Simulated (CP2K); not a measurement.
# C2H9BSSi (SMILES BC([SiH3])SC): PM6

Aim: the energy change on altering one bond length of C2H9BSSi at PM6, from 2 runs. 

Program for the calculation: CP2K 2026.2.

4 further runs of the same task are left out: 1 that didn't finish, 3 set aside as unsound or not needed.

## (1) Starting point

The species is C2H9BSSi (14 atoms), meant as a singlet with charge 0. As SMILES, `BC([SiH3])SC`. The shape comes from a force field and isn't a relaxed structure. This is one conformer, not always the lowest.

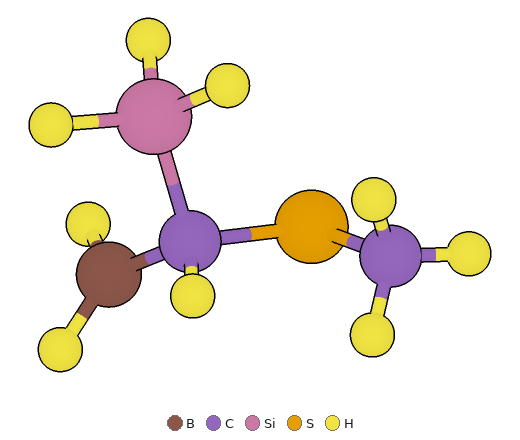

Viewed from a chosen angle; boron brown, carbon purple, silicon pink, sulfur amber, hydrogen yellow.

## (2) The energy at PM6

Contents of job.inp:

```
&FORCE_EVAL
  METHOD QUICKSTEP
  &DFT
    CHARGE 0
    MULTIPLICITY 1
    # Quickstep
    &QS
      METHOD PM6
      EPS_DEFAULT 1.0E-10
      &SE
        &COULOMB
          CUTOFF [angstrom] 50
          RC_RANGE [angstrom] 0
        &END COULOMB
        &EXCHANGE
          CUTOFF [angstrom] 50
          RC_RANGE [angstrom] 0
        &END EXCHANGE
      &END SE
    &END QS
    &POISSON
      PERIODIC NONE
      POISSON_SOLVER ANALYTIC
    &END POISSON
    # self-consistent field
    &SCF
      SCF_GUESS ATOMIC
      EPS_SCF 1.0E-06
      MAX_SCF 50
      &OT ON
        MINIMIZER DIIS
        PRECONDITIONER FULL_SINGLE_INVERSE
      &END OT
      &OUTER_SCF
        EPS_SCF 1.0E-06
        MAX_SCF 8
      &END OUTER_SCF
    &END SCF
    &PRINT
      &MOMENTS
        PERIODIC F
        REFERENCE COM
        MAX_MOMENT 1
      &END MOMENTS
      &MO_CUBES
        NLUMO 1
        NHOMO -1
        WRITE_CUBE F
      &END MO_CUBES
      &HIRSHFELD OFF
      &END HIRSHFELD
    &END PRINT
  &END DFT
  &SUBSYS
    &CELL
      ABC [angstrom] 14.5 15.2 12.8
      PERIODIC NONE
    &END CELL
    &COORD
      UNIT bohr
      B     -2.9971056     2.3859682     0.9110370
      C     -0.8201411     0.5383830     0.5654061
      Si     2.1019424     2.3727401    -0.0200311
      S     -1.3256429    -1.4862696    -2.1363354
      C      0.3904174    -4.1963258    -1.0372707
      H     -3.6365890     3.8892453    -0.7757326
      H     -4.2087980     2.5157924     2.7964167
      H     -0.5580361    -0.5334697     2.3253080
      H      2.6142471     4.1282957     2.2179716
      H      1.9290324     3.8448368    -2.2943165
      H      4.3038512     0.6372156    -0.1747997
      H      2.4224399    -3.6072982    -0.6891831
      H     -0.5030451    -4.8530057     0.7674178
      H      0.2624830    -5.6909102    -2.4012750
    &END COORD
    &TOPOLOGY
      &CENTER_COORDINATES
      &END CENTER_COORDINATES
    &END TOPOLOGY
  &END SUBSYS
&END FORCE_EVAL

&GLOBAL
  PROJECT_NAME job
  RUN_TYPE ENERGY
  PRINT_LEVEL MEDIUM
&END GLOBAL
```

Run with:

```console
$ OMP_NUM_THREADS=1 cp2k.psmp -i job.inp > job.out 2>&1
```

What it wrote (excerpt; [...] marks lines left out):

```text
CP2K| version string:                                       CP2K version 2026.2
[...]
 GLOBAL| Method name                                                        CP2K
[...]
 GLOBAL| Run type                                                         ENERGY
[...]
                             - Atoms:                                         14
[...]
                             - Spherical basis functions:                     39
[...]
 Number of electrons:                                                         30
[...]
     1 OT DIIS     0.80E-01    0.0     0.22136496       -18.7260461401 -1.87E+01
[...]
    17 OT DIIS     0.80E-01    0.0     0.00000097       -24.5970041325 -2.30E-10
  *** SCF run converged in    17 steps ***
  Core-core repulsion energy [eV]:                           1997.34936329754487
  Core Hamiltonian energy [eV]:                             -1011.58510655106068
  Two-electron integral energy [eV]:                        -3310.16555583378340
  Electronic energy [eV]:                                   -2666.66788446795272
  Total energy [eV]:                                         -669.31852117040739
  Atomic reference energy [eV]:                               669.95306245185850
  Heat of formation [kcal/mol]:                                14.63287073157839
[...]
 SE_DIPOLE| Moment [Debye]         -1.03302590       0.86267759      -1.27150768
 SE_DIPOLE| Derivative [a.u.]       0.00000000       0.00000000       0.00000000
 *** WARNING in qs_scf_post_se.F:140 :: Printing of MO cube files not ***
 *** implemented for Semi-Empirical method.                           ***
 ENERGY| Total FORCE_EVAL ( QS ) energy [hartree]            -24.597004132487079
[...]
```

Run time: 0.93 s. Hardware: 1 thread of Arm Neoverse V1, shared host.

## (3) The distorted shape at the same level

Contents of gas.inp:

```
&GLOBAL
   PROJECT_NAME gas
   RUN_TYPE ENERGY
   PRINT_LEVEL MEDIUM
&END GLOBAL

&FORCE_EVAL
   METHOD QS
   &DFT
      ! Quickstep
      &QS
         METHOD PM6
         EPS_DEFAULT 1.0E-10
         &SE
            &COULOMB
               CUTOFF [angstrom] 50
               RC_RANGE [angstrom] 0
            &END COULOMB
            &EXCHANGE
               CUTOFF [angstrom] 50
               RC_RANGE [angstrom] 0
            &END EXCHANGE
         &END SE
      &END QS
      &POISSON
         PERIODIC NONE
         POISSON_SOLVER ANALYTIC
      &END POISSON
      ! self-consistent field
      &SCF
         SCF_GUESS ATOMIC
         EPS_SCF 1.0E-06
         MAX_SCF 50
         &OT
            MINIMIZER DIIS
            PRECONDITIONER FULL_SINGLE_INVERSE
         &END OT
         &OUTER_SCF
            EPS_SCF 1.0E-06
            MAX_SCF 8
         &END OUTER_SCF
      &END SCF
      &PRINT
         &MOMENTS
            PERIODIC F
            REFERENCE COM
            MAX_MOMENT 1
         &END MOMENTS
         &MO_CUBES
            NLUMO 1
            NHOMO -1
            WRITE_CUBE F
         &END MO_CUBES
         &HIRSHFELD OFF
         &END HIRSHFELD
      &END PRINT
   &END DFT
   &SUBSYS
      ! vacuum box
      &CELL
         ABC 14.8 15.4 12.8
         PERIODIC NONE
      &END CELL
      &COORD
         UNIT bohr
         B     -3.5815261     2.0190949     1.0281244
         C     -1.4045616     0.1715097     0.6824935
         Si     2.1019424     2.3727401    -0.0200311
         S     -1.9100634    -1.8531429    -2.0192480
         C     -0.1940031    -4.5631992    -0.9201832
         H     -4.2210094     3.5223720    -0.6586451
         H     -4.7932185     2.1489191     2.9135041
         H     -1.1424566    -0.9003430     2.4423954
         H      2.6142471     4.1282957     2.2179716
         H      1.9290324     3.8448368    -2.2943165
         H      4.3038512     0.6372156    -0.1747997
         H      1.8380194    -3.9741715    -0.5720957
         H     -1.0874656    -5.2198790     0.8845052
         H     -0.3219375    -6.0577835    -2.2841876
      &END COORD
      &TOPOLOGY
         &CENTER_COORDINATES
         &END CENTER_COORDINATES
      &END TOPOLOGY
   &END SUBSYS
&END FORCE_EVAL
```

Run with:

```console
$ OMP_NUM_THREADS=1 cp2k.psmp -i gas.inp > gas.out 2>&1
```

What it wrote (excerpt; [...] marks lines left out):

```text
CP2K| version string:                                       CP2K version 2026.2
[...]
 GLOBAL| Method name                                                        CP2K
[...]
 GLOBAL| Run type                                                         ENERGY
[...]
                             - Atoms:                                         14
[...]
                             - Spherical basis functions:                     39
[...]
 Number of electrons:                                                         30
[...]
     1 OT DIIS     0.80E-01    0.0     0.22082575       -18.7560397383 -1.88E+01
[...]
    15 OT DIIS     0.80E-01    0.0     0.00000069       -24.5712820180 -2.70E-10
  *** SCF run converged in    15 steps ***
  Core-core repulsion energy [eV]:                           1949.03518111812787
  Core Hamiltonian energy [eV]:                             -1006.42582881958538
  Two-electron integral energy [eV]:                        -3222.45587827673671
  Electronic energy [eV]:                                   -2617.65376795795373
  Total energy [eV]:                                         -668.61858683982587
  Atomic reference energy [eV]:                               669.95306245185850
  Heat of formation [kcal/mol]:                                30.77374111998084
[...]
 SE_DIPOLE| Moment [Debye]         -2.11805521       0.16684220      -1.25240193
 SE_DIPOLE| Derivative [a.u.]       0.00000000       0.00000000       0.00000000
 *** WARNING in qs_scf_post_se.F:140 :: Printing of MO cube files not ***
 *** implemented for Semi-Empirical method.                           ***
 ENERGY| Total FORCE_EVAL ( QS ) energy [hartree]            -24.571282018012077
[...]
```

Wall time 0.91 s (1 thread of Arm Neoverse V1, shared host).

## (4) Summary of results

Level: PM6.

| quantity | value |
| --- | --- |
| first shape: total energy | -24.59700 Eh |
| first shape: dipole moment | 1.85 D |
| first shape: heat of formation | 14.6 kcal/mol |
| distorted shape: total energy | -24.57128 Eh |
| distorted shape: dipole moment | 2.47 D |
| distorted shape: heat of formation | 30.8 kcal/mol |
| energy change with the C2–Si3 bond stretched from 1.852 to 2.222 Å | 0.700 eV |

With the C2–Si3 bond stretched from 1.852 to 2.222 Å the energy rises by 0.70 eV (67.5 kJ/mol). The first shape isn't relaxed at this level, so the change isn't measured from a minimum.
